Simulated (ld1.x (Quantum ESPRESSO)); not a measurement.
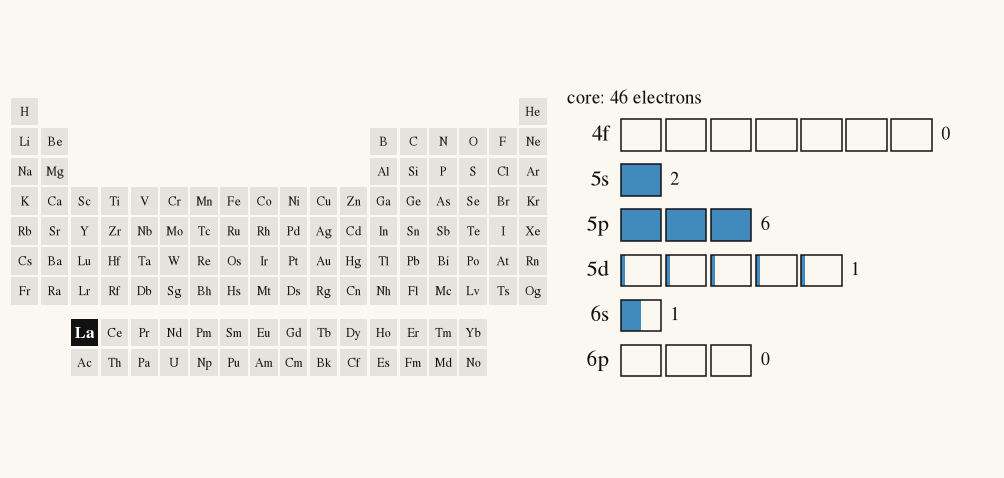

Fig. 1: Left, the place of lanthanum in the periodic table; right, the valence shells of the reference configuration: a box for each of the 2l + 1 orbitals, shaded by the share of the shell that is filled, with the electron count at the right.

**La: pseudopotential generation (part 1 of 2)**

- system: lanthanum (La, Z = 57), core [Kr] 4d10, reference valence 4f0 5s2 5p6 5d1 6s1 6p0 (an ion of charge +1), valence charge 11.
- method: ultrasoft potential, PBE, scalar-relativistic, made with ld1.x (Quantum ESPRESSO) 7.5

### The input
```
 &input
   title='La', zed=57., rel=1, dft='PBE', iswitch=3,
   config='[Xe] 4f0 5d1 6s1 6p0',
   nld=4, rlderiv=4.45, eminld=-5.0, emaxld=5.0, deld=0.02
 /
 &inputp
   pseudotype=3, tm=.true., lloc=-2, rcloc=2.35,
   nlcc=.false.,
   which_augfun='PSQ', rmatch_augfun_nc=.true.,
   file_pseudopw='La.UPF', file_wfcaegen='ae.wfc', file_wfcncgen='nc.wfc', file_beta='beta', file_chi='chi', file_wfcusgen='us.wfc'
 /
8
5S  1  0   2.00   0.00  2.40  2.60  0.0
6S  2  0   1.00   0.00  2.40  2.60  0.0
5P  2  1   6.00   0.00  2.85  3.30  0.0
6P  3  1   0.00   0.00  2.85  3.30  0.0
5D  3  2   1.00   0.00  3.75  4.10  0.0
5D  3  2   0.00   2.95  3.75  4.10  0.0
4F  4  3   0.00   0.00  0.90  1.25  0.0
4F  4  3   0.00   3.15  0.90  1.25  0.0
 &test
   configts(1)='4f0 5s2 5p6 5d1 6s1 6p0'
 /
```

### Input of the test run
```
 &input
   title='La', zed=57., rel=1, dft='PBE', iswitch=2,
   config='[Xe] 4f0 5d1 6s1 6p0'
 /
 &test
   file_pseudo='La.UPF', nconf=8,
   configts(1)='4f0 5s2 5p6 5d1 6s1 6p0',
   configts(2)='4f0 5s2 5p6 5d1 6s2 6p0',
   configts(3)='4f0 5s2 5p6 5d1 6s0 6p0',
   configts(4)='4f0 5s2 5p6 5d0 6s0 6p0',
   configts(5)='4f0 5s2 5p6 5d1.5 6s1.5 6p0',
   configts(6)='4f1 5s2 5p6 5d0 6s1 6p0',
   configts(7)='4f0 5s2 5p6 5d2 6s0 6p0',
   configts(8)='4f0 5s2 5p6 5d1 6s1 6p1'
 /
```

Hardware: 1 CPU thread, shared host.

Run as:
```bash
ld1.x < La.in > La.out
```

### The program's output
```
     Program LD1 v.7.5
     --------------------------- All-electron run ----------------------------

     La
     scalar relativistic calculation

     atomic number is 57.00
     dft =PBE   lsd =0 sic =0 latt =0  beta=0.20 tr2=1.0E-14
     Exchange-correlation= PBE
                           (   1   4   3   4   0   0   0)
     mesh =1253 r(mesh) = 100.17801 a.u. xmin = -7.00 dx = 0.01250
     1 Ry =  13.60569312 eV, c = 137.03599908

     n l     nl                  e(Ry)          e(Ha)          e(eV)
     1 0     1S 1( 2.00)     -2848.6951     -1424.3475    -38758.4712
     2 0     2S 1( 2.00)      -453.8447      -226.9224     -6174.8724
     2 1     2P 1( 6.00)      -406.7913      -203.3957     -5534.6777
     3 0     3S 1( 2.00)       -97.4111       -48.7056     -1325.3462
     3 1     3P 1( 6.00)       -82.3880       -41.1940     -1120.9458
     4 0     4S 1( 2.00)       -20.0149       -10.0074      -272.3162
     4 1     4P 1( 6.00)       -15.1300        -7.5650      -205.8540
     3 2     3D 1(10.00)       -60.8108       -30.4054      -827.3736
     5 0     5S 1( 2.00)        -3.2885        -1.6442       -44.7422
     5 1     5P 1( 6.00)        -2.0727        -1.0364       -28.2008
     4 2     4D 1(10.00)        -8.0628        -4.0314      -109.6998
     4 3     4F 1( 0.00)        -0.7472        -0.3736       -10.1662
     5 2     5D 1( 1.00)        -0.6254        -0.3127        -8.5086
     6 0     6S 1( 1.00)        -0.6132        -0.3066        -8.3433
     6 1     6P 1( 0.00)        -0.3969        -0.1984        -5.3999

     final scf error:  8.8E-15 reached in  23 iterations

     Etot =  -16986.139335 Ry,   -8493.069668 Ha, -231108.199143 eV

     Ekin =   17968.211378 Ry,    8984.105689 Ha,  244469.969982 eV
     Encl =  -41083.985522 Ry,  -20541.992761 Ha, -558976.099286 eV
     Eh   =    6535.538138 Ry,    3267.769069 Ha,   88920.526301 eV
     Exc  =    -405.903330 Ry,    -202.951665 Ha,   -5522.596140 eV

     normalization and overlap integrals

     s(1S/1S) =  1.000000  <r> =   0.0251  <r2> =    0.0009  r(max) =   0.0161
     s(2S/2S) =  1.000000  <r> =   0.1074  <r2> =    0.0136  r(max) =   0.0914
     s(2P/2P) =  1.000000  <r> =   0.0942  <r2> =    0.0108  r(max) =   0.0729
     s(3S/3S) =  1.000000  <r> =   0.2852  <r2> =    0.0929  r(max) =   0.2610
     s(3P/3P) =  1.000000  <r> =   0.2832  <r2> =    0.0930  r(max) =   0.2546
     s(4S/4S) =  1.000000  <r> =   0.6542  <r2> =    0.4826  r(max) =   0.6108
     s(4P/4P) =  1.000000  <r> =   0.6931  <r2> =    0.5459  r(max) =   0.6341
     s(3D/3D) =  1.000000  <r> =   0.2600  <r2> =    0.0797  r(max) =   0.2111
     s(5S/5S) =  1.000000  <r> =   1.5563  <r2> =    2.7190  r(max) =   1.4112
     s(5P/5P) =  1.000000  <r> =   1.7991  <r2> =    3.6618  r(max) =   1.5792
     s(4D/4D) =  1.000000  <r> =   0.7675  <r2> =    0.6830  r(max) =   0.6750
     s(4F/4F) =  1.000000  <r> =   1.1689  <r2> =    1.8141  r(max) =   0.7460
     s(5D/5D) =  1.000000  <r> =   2.7648  <r2> =    8.9728  r(max) =   2.1857
     s(6S/6S) =  1.000000  <r> =   4.0544  <r2> =   18.4176  r(max) =   3.6037
     s(6P/6P) =  1.000000  <r> =   5.0595  <r2> =   28.7006  r(max) =   4.4569

     ------------------------ End of All-electron run ------------------------

     --------------------- Generating US pseudopotential ---------------------

      Generating local potential from pseudized AE potential:
      Matching radius rcloc =   2.3500
      Enforcing V''(0)=0 (lloc=-2)

      Local pseudo, rcloc= 2.356 Estimated cut-off energy=     5.74 Ry
      Wfc-us  5S rcutus= 2.604  Estimated cut-off energy=     8.28 Ry
      Wfc-us  6S rcutus= 2.604  Estimated cut-off energy=    16.81 Ry
      Wfc-us  5P rcutus= 3.261  Estimated cut-off energy=     8.28 Ry
      Wfc-us  6P rcutus= 3.261  Estimated cut-off energy=    15.57 Ry
      Wfc-us  5D rcutus= 4.083  Estimated cut-off energy=     7.13 Ry
      Wfc-us  5D rcutus= 4.083  Estimated cut-off energy=    11.67 Ry
      Wfc-us  4F rcutus= 1.261  Estimated cut-off energy=    98.19 Ry
      Wfc-us  4F rcutus= 1.261  Estimated cut-off energy=   158.50 Ry

     Q pseudized with Bessel functions
     Expected ecutrho=     668.5024 due to l1=  3   l2=  3

     ------------------- End of pseudopotential generation -------------------

     --------------------------- All-electron run ----------------------------

     La
     scalar relativistic calculation

     atomic number is 57.00
     dft =PBE   lsd =0 sic =0 latt =0  beta=0.20 tr2=1.0E-14
     Exchange-correlation= PBE
                           (   1   4   3   4   0   0   0)
     mesh =1253 r(mesh) = 100.17801 a.u. xmin = -7.00 dx = 0.01250
     1 Ry =  13.60569312 eV, c = 137.03599908

     n l     nl                  e(Ry)          e(Ha)          e(eV)
     1 0     1S 1( 2.00)     -2848.6951     -1424.3475    -38758.4712
     2 0     2S 1( 2.00)      -453.8447      -226.9224     -6174.8724
     2 1     2P 1( 6.00)      -406.7913      -203.3957     -5534.6777
     3 0     3S 1( 2.00)       -97.4111       -48.7056     -1325.3462
     3 1     3P 1( 6.00)       -82.3880       -41.1940     -1120.9458
     4 0     4S 1( 2.00)       -20.0149       -10.0074      -272.3162
     4 1     4P 1( 6.00)       -15.1300        -7.5650      -205.8540
     3 2     3D 1(10.00)       -60.8108       -30.4054      -827.3736
     5 0     5S 1( 2.00)        -3.2885        -1.6442       -44.7422
     5 1     5P 1( 6.00)        -2.0727        -1.0364       -28.2008
     4 2     4D 1(10.00)        -8.0628        -4.0314      -109.6998
     4 3     4F 1( 0.00)        -0.7472        -0.3736       -10.1662
     5 2     5D 1( 1.00)        -0.6254        -0.3127        -8.5086
     6 0     6S 1( 1.00)        -0.6132        -0.3066        -8.3433
     6 1     6P 1( 0.00)        -0.3969        -0.1984        -5.3999

     final scf error:  8.8E-15 reached in  23 iterations

     Etot =  -16986.139335 Ry,   -8493.069668 Ha, -231108.199143 eV

     Ekin =   17968.211378 Ry,    8984.105689 Ha,  244469.969982 eV
     Encl =  -41083.985522 Ry,  -20541.992761 Ha, -558976.099286 eV
     Eh   =    6535.538138 Ry,    3267.769069 Ha,   88920.526301 eV
     Exc  =    -405.903330 Ry,    -202.951665 Ha,   -5522.596140 eV

     normalization and overlap integrals

     s(1S/1S) =  1.000000  <r> =   0.0251  <r2> =    0.0009  r(max) =   0.0161
     s(2S/2S) =  1.000000  <r> =   0.1074  <r2> =    0.0136  r(max) =   0.0914
     s(2P/2P) =  1.000000  <r> =   0.0942  <r2> =    0.0108  r(max) =   0.0729
     s(3S/3S) =  1.000000  <r> =   0.2852  <r2> =    0.0929  r(max) =   0.2610
     s(3P/3P) =  1.000000  <r> =   0.2832  <r2> =    0.0930  r(max) =   0.2546
     s(4S/4S) =  1.000000  <r> =   0.6542  <r2> =    0.4826  r(max) =   0.6108
     s(4P/4P) =  1.000000  <r> =   0.6931  <r2> =    0.5459  r(max) =   0.6341
     s(3D/3D) =  1.000000  <r> =   0.2600  <r2> =    0.0797  r(max) =   0.2111
     s(5S/5S) =  1.000000  <r> =   1.5563  <r2> =    2.7190  r(max) =   1.4112
     s(5P/5P) =  1.000000  <r> =   1.7991  <r2> =    3.6618  r(max) =   1.5792
     s(4D/4D) =  1.000000  <r> =   0.7675  <r2> =    0.6830  r(max) =   0.6750
     s(4F/4F) =  1.000000  <r> =   1.1689  <r2> =    1.8141  r(max) =   0.7460
     s(5D/5D) =  1.000000  <r> =   2.7648  <r2> =    8.9728  r(max) =   2.1857
     s(6S/6S) =  1.000000  <r> =   4.0544  <r2> =   18.4176  r(max) =   3.6037
     s(6P/6P) =  1.000000  <r> =   5.0595  <r2> =   28.7006  r(max) =   4.4569

     ------------------------ End of All-electron run ------------------------

     Computing logarithmic derivative in   4.42920
     Computing logarithmic derivative in   4.42920
     Computing the partial wave expansion
     R is outside the sphere for l=    0 j= 0.00
     R is outside the sphere for l=    0 j= 0.00
     R is outside the sphere for l=    1 j= 0.00
     R is outside the sphere for l=    1 j= 0.00
     R is outside the sphere for l=    2 j= 0.00
     R is outside the sphere for l=    2 j= 0.00
     R is outside the sphere for l=    3 j= 0.00
     R is outside the sphere for l=    3 j= 0.00

     ---------------------- Testing the pseudopotential ----------------------

     La
     scalar relativistic calculation

     atomic number is 57.00   valence charge is 11.00
     dft =PBE   lsd =0 sic =0 latt =0  beta=0.20 tr2=1.0E-14
     mesh =1253 r(mesh) = 100.17801 xmin = -7.00 dx = 0.01250

     n l     nl             e AE (Ry)        e PS (Ry)    De AE-PS (Ry)
     4 3     4F   1( 0.00)       -0.74720       -0.74719       -0.00001
     1 0     5S   1( 2.00)       -3.28849       -3.28847       -0.00003
     2 1     5P   1( 6.00)       -2.07272       -2.07269       -0.00003
     3 2     5D   1( 1.00)       -0.62537       -0.62535       -0.00002
     2 0     6S   1( 1.00)       -0.61322       -0.61321       -0.00001
     3 1     6P   1( 0.00)       -0.39689       -0.39687       -0.00002

     eps = 7.2E-15  iter =  5

     Etot =  -16986.139335 Ry,   -8493.069668 Ha, -231108.199143 eV
     Etotps =   -64.180850 Ry,     -32.090425 Ha,    -873.224945 eV

     Ekin =      11.572657 Ry,       5.786328 Ha,     157.454015 eV
     Encl =    -115.958604 Ry,     -57.979302 Ha,   -1577.697183 eV
     Ehrt =      46.297911 Ry,      23.148956 Ha,     629.915170 eV
     Ecxc =      -7.937622 Ry,      -3.968811 Ha,    -107.996847 eV
     Epseu=       1.844809 Ry,       0.922404 Ha,      25.099900 eV

     ---------------------- End of pseudopotential test ----------------------
```

### Output of the test run (extracts)
```
     ---------------------- Testing the pseudopotential ----------------------

     La
     scalar relativistic calculation

     atomic number is 57.00   valence charge is 11.00
     dft =PBE   lsd =0 sic =0 latt =0  beta=0.20 tr2=1.0E-14
     mesh =1253 r(mesh) = 100.17801 xmin = -7.00 dx = 0.01250

     n l     nl             e AE (Ry)        e PS (Ry)    De AE-PS (Ry)
     4 3     4F   1( 0.00)       -0.74720       -0.74719       -0.00001
     1 0     5S   1( 2.00)       -3.28849       -3.28847       -0.00003
     2 1     5P   1( 6.00)       -2.07272       -2.07269       -0.00003
     3 2     5D   1( 1.00)       -0.62537       -0.62535       -0.00002
     2 0     6S   1( 1.00)       -0.61322       -0.61321       -0.00001
     3 1     6P   1( 0.00)       -0.39689       -0.39687       -0.00002

     eps = 7.2E-15  iter =  5

     Etot =  -16986.139335 Ry,   -8493.069668 Ha, -231108.199143 eV
     Etotps =   -64.180850 Ry,     -32.090425 Ha,    -873.224945 eV

     Ekin =      11.572657 Ry,       5.786328 Ha,     157.454015 eV
     Encl =    -115.958604 Ry,     -57.979302 Ha,   -1577.697183 eV
     Ehrt =      46.297911 Ry,      23.148956 Ha,     629.915170 eV
     Ecxc =      -7.937622 Ry,      -3.968811 Ha,    -107.996847 eV
     Epseu=       1.844809 Ry,       0.922404 Ha,      25.099900 eV

     ---------------------- End of pseudopotential test ----------------------

     ---------------------- Testing the pseudopotential ----------------------

     La
     scalar relativistic calculation

     atomic number is 57.00   valence charge is 11.00
     dft =PBE   lsd =0 sic =0 latt =0  beta=0.20 tr2=1.0E-14
     mesh =1253 r(mesh) = 100.17801 xmin = -7.00 dx = 0.01250

     n l     nl             e AE (Ry)        e PS (Ry)    De AE-PS (Ry)
     4 3     4F   1( 0.00)       -0.31936       -0.31300       -0.00636  !
     1 0     5S   1( 2.00)       -2.86085       -2.85778       -0.00306
     2 1     5P   1( 6.00)       -1.64638       -1.64466       -0.00172
     3 2     5D   1( 1.00)       -0.22713       -0.22661       -0.00052
     2 0     6S   1( 2.00)       -0.27043       -0.26992       -0.00051
     3 1     6P   1( 0.00)       -0.09935       -0.10107        0.00172

     eps = 1.5E-15  iter = 12

     Etot =  -16986.577802 Ry,   -8493.288901 Ha, -231114.164785 eV
     Etotps =   -64.619000 Ry,     -32.309500 Ha,    -879.186287 eV
     dEtot_ae =      -0.438467 Ry
     dEtot_ps =      -0.438151 Ry,   Delta E=      -0.000316 Ry

     Ekin =      12.157474 Ry,       6.078737 Ha,     165.410865 eV
     Encl =    -120.679254 Ry,     -60.339627 Ha,   -1641.924900 eV
     Ehrt =      50.725744 Ry,      25.362872 Ha,     690.158912 eV
     Ecxc =      -8.214478 Ry,      -4.107239 Ha,    -111.763663 eV
     Epseu=       1.391513 Ry,       0.695757 Ha,      18.932500 eV

     ---------------------- End of pseudopotential test ----------------------
```

(Continued in part 2.) Outcome of the run: generated, but the overlap operator is not positive, so unusable.

Time and hardware: the calculation behind this took 2.5 s (wall time) on one thread (processor not recorded).
